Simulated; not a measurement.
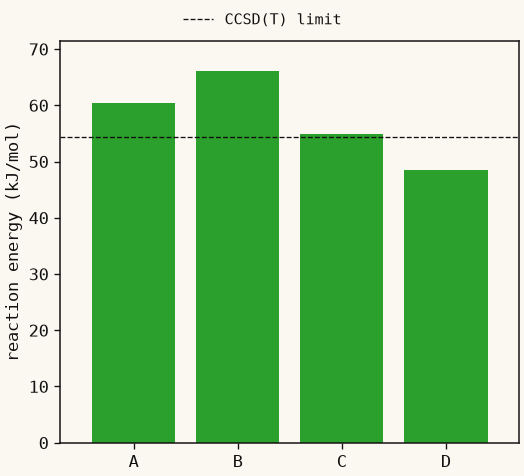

Electronic reaction energy of CH₅B₂F (BCBF) + SiH₃Cl ([SiH3]Cl) → BSiH₃ClF (FB[SiH2]Cl) + CH₅B (BC) (SMILES in brackets) at several levels (functionals in def2-TZVPP unless a basis is named), isolated molecules at PBE0-D4 triple-zeta geometries, minima by their frequencies, no zero-point or thermal terms. The line is frozen-core CCSD(T) at the basis limit (MP2 extrapolated from triple and quadruple zeta, plus CCSD(T) less MP2 in a smaller set). The distance of MP2/def2-SVP to the limit includes basis error.

Question: The letters stand for BLYP, LDA (SPW92), MP2/def2-SVP and MP2/def2-limit. Which is which?

Answer: A: MP2/def2-limit (60.5 kJ/mol); B: MP2/def2-SVP (66.1 kJ/mol); C: LDA (SPW92) (55.0 kJ/mol); D: BLYP (48.4 kJ/mol).

Caveats: one conformer of each flexible molecule.
